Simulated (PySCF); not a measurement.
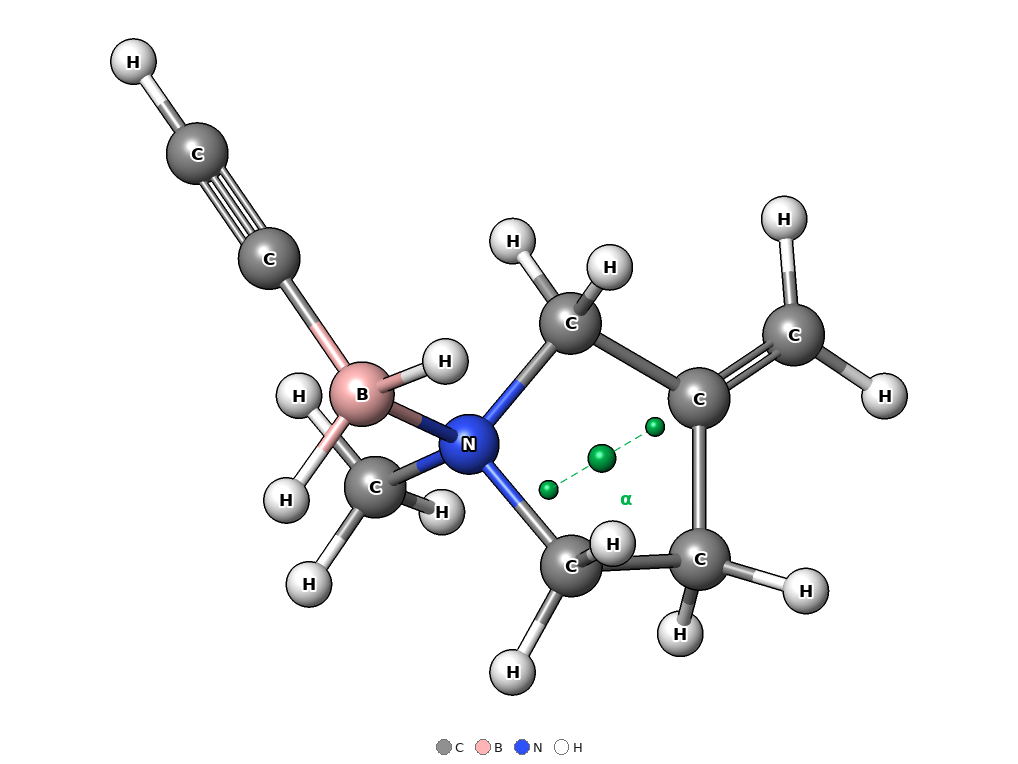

The small points mark where nucleus-independent chemical shifts (NICS) were computed: at the centre of each lettered ring and 1 Å above and below it. Computed geometry: GFN2-xTB optimisation. No frequency run is at hand to confirm it as a minimum. Method: GIAO PBE0/pcSseg-1 NMR shielding, non-relativistic, gas phase (PySCF 2.14.0).

Give NICS(0), NICS(1) and the out-of-plane component NICS(1)zz for each ring (means of the two sides).

```csv
ring,members,NICS(0),NICS(1),NICS(1)zz
α,C4N,−4.4,−3.6,−5.3
```

Values in ppm.

Question: What do the values say about the ring currents?

Answer: Ring α: weak, as in a non-aromatic ring. NICS is one index among several.

The geometry is semi-empirical. Around B such bond lengths and angles can be off by a tenth of an ångström or more and by several degrees, and values that hang on the shape move with them.

Time and hardware: the PBE0/pcSseg-1 NMR shielding run behind this (24 atoms in its input) took 1.8 min on one thread of Arm Neoverse N1, with a peak memory of 1.1 GiB. The host was shared, so the time is rough.
